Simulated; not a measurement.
## Electronic structure of GaH₃N (doublet) in real space

Input file:

```
crystal:
  periodic: [false, false, false]
  atoms:
    - { symbol: "N", position_ang: [0.35293, -1.03476, 0.50273] }
    - { symbol: Ga, position_ang: [-0.02439, 0.54801, -0.21425] }
    - { symbol: H, position_ang: [0.00208, -1.93774, 0.78729] }
    - { symbol: H, position_ang: [-1.30908, 0.73217, -1.08362] }
    - { symbol: H, position_ang: [0.97845, 1.69232, 0.00785] }
magnetization:
  spin_polarized: true
  initial_magnetization: 1
basis:
  gaussian: { orbitals: def2-SVP }
hamiltonian:
  xc: pbe
  dispersion: d4
relax:
  f_tol: 0.02
  max_steps: 50
output:
  orbitals: {}
```

Run with:

```sh
dft run input.yaml --threads 1 --pin off --max-ram 2048MiB --backend cpu --events-out ev --progress --plain --runs-dir out
```

The fields are those of the relaxed geometry.

Theory: UKS PBE-D4/def2-SVP.

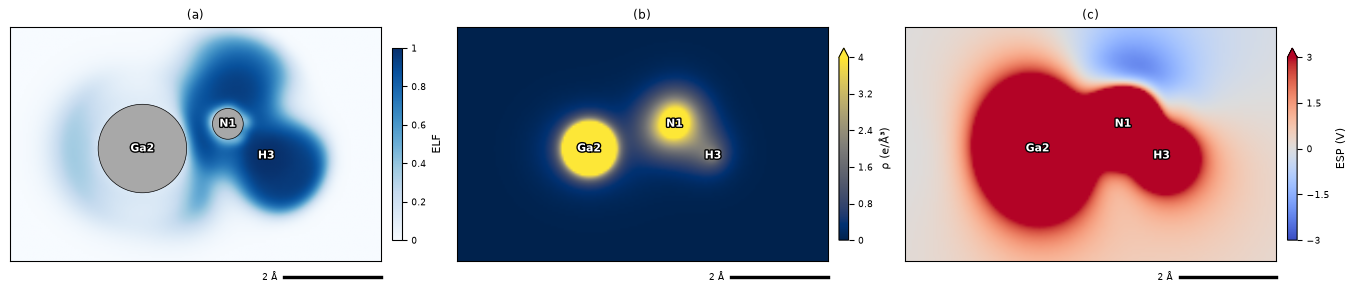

Figure 1. (a) ELF; (b) electron density; (c) molecular electrostatic potential on the plane of atoms Ga2, N1 and H3. Grey discs cover the atomic cores in the ELF map.

Question: Describe what can be read from this map.

Answer:
- The plane passes through N, Ga and H nuclei.
- Ga–N (1.84 Å): ρ is about 0.87 e/Å³ halfway; the ELF peaks at about 0.90 in the valence shell of N, 0.6 Å from its nucleus, and is about 0.35 at the midpoint.
- N–H (1.04 Å): ρ is about 2.7 e/Å³ halfway; the ELF climbs to about 1 towards the hydrogen, as it does in any bond to H: a covalent bond by its length.
- The ELF also peaks beside N1, away from the bonds: non-bonding electrons, paired or unpaired.
- In this plane, outside the dense part of the molecule, the potential is most negative (−2.1 V) near N1.

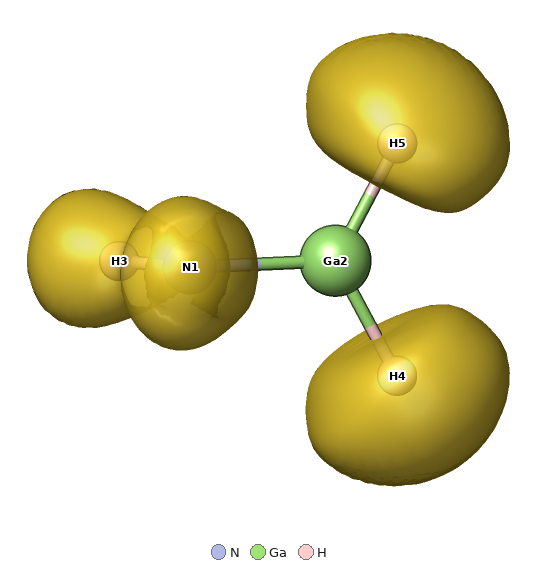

Figure 2. Isosurface of the ELF at 0.75 (yellow), seen across its widest extent. Only the valence region is drawn (cores and ρ < 0.01 e/Å³ removed).

Question: Identify the bonds, lone pairs and shells in this picture.

Answer: The surface consists of two regions around hydrogen nuclei and one joined region spread over several atoms (H, N), in which their bonds and any lone pairs are merged.

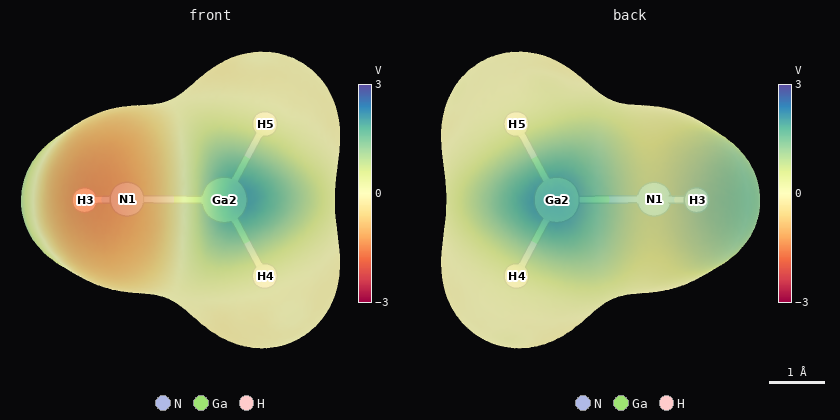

Figure 3. The electrostatic potential painted on the density surface at 0.002 e/bohr³, seen from the front and from behind; the colour scale runs from red (negative) to blue (positive).

Question: Where is the surface potential most negative and most positive?

Answer: The most negative region (about −1.5 V) lies over N1, the most positive (about +2.1 V) over Ga2. N1 is a likely acceptor of a hydrogen bond.

Cost: the PBE-D4/def2-SVP relaxation behind this (5 atoms in its input) took 19 s on one thread of Arm Neoverse V2, with a peak memory of 0.13 GiB. The host was shared, so the time is rough. The program was a development build.
